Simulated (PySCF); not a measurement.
Input file:

```
{"job": {"kind": "uv", "xc": "CAM-B3LYP", "basis": "def2-SVPD", "ip": false, "nstates": 10}, "charge": 0, "multiplicity": 1}
Zr     0.100882    -0.076655     0.001494
N      0.034652    -0.011806     2.349957
C      0.975335     0.631796     3.048225
C      0.960491     0.671687     4.437290
C     -0.072929     0.025603     5.111365
C     -1.053340    -0.636914     4.376549
C     -0.961868    -0.632672     2.989875
H      1.761441     1.122335     2.467377
H      1.746422     1.204231     4.974990
H     -0.114390     0.039185     6.203096
H     -1.881382    -1.152425     4.865372
H     -1.702746    -1.131570     2.358766
N      0.018692    -0.032326    -2.349086
C     -0.615474     0.970584    -2.965349
C     -0.686457     1.054218    -4.350799
C     -0.076517     0.058870    -5.110511
C      0.583651    -0.981623    -4.461012
C      0.609839    -0.989194    -3.071724
H     -1.068575     1.725398    -2.316422
H     -1.210728     1.888473    -4.819221
H     -0.113721     0.094322    -6.201907
H      1.076669    -1.779263    -5.018597
H      1.115993    -1.779853    -2.510253
F      2.013818     0.181085    -0.319844
F     -1.824297    -0.378640    -0.204500
F     -0.164430     1.853407     0.210475
F      0.396410    -1.983891     0.324794
```

Run with:

```sh
OMP_NUM_THREADS=2 python probes_run.py task.json out
```

Geometry: PBE0-D3(BJ)/def2-SVP; core potentials replace the inner electrons of Zr.

These are results of CAM-B3LYP/def2-SVPD, SCF density, gas phase, scalar-relativistic core potentials on the heavy atoms (PySCF 2.14.0), not measurements.

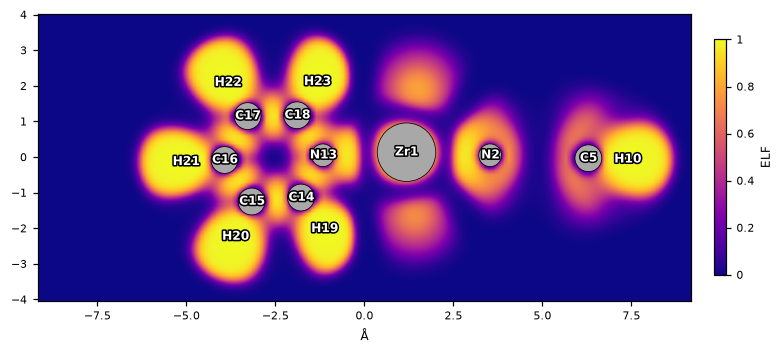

C$_{10}$H$_{10}$F$_{4}$N$_{2}$Zr (trans-Zr(py)2F4). Electron localisation function on the plane of atoms C18, C17 and H22. Grey discs cover the atomic cores.

Question: What does the map show?

Answer: Atoms in the plane: Zr, N, C and H.
C–N (1.34 Å): the ELF peaks at about 0.90 between the atoms: localised, covalent bonding.
C–C (1.39 Å): the ELF peaks at about 0.95 between the atoms, as expected for localised, covalent bonding.
Zr–N (2.35 Å): the ELF peaks at about 0.95 in the valence shell of N, 0.7 Å from its nucleus, and is about 0.20 at the midpoint.
C–H (1.09 Å): the ELF climbs to about 1 towards the hydrogen, as it does in any bond to H; a covalent bond by its length.

The TDDFT CAM-B3LYP/def2-SVPD run behind this (27 atoms in its input) took 3.6 min of wall time on 2 threads of AMD EPYC 9R45, with a peak memory of 4.6 GiB. The host was shared with other jobs, which can slow a run.
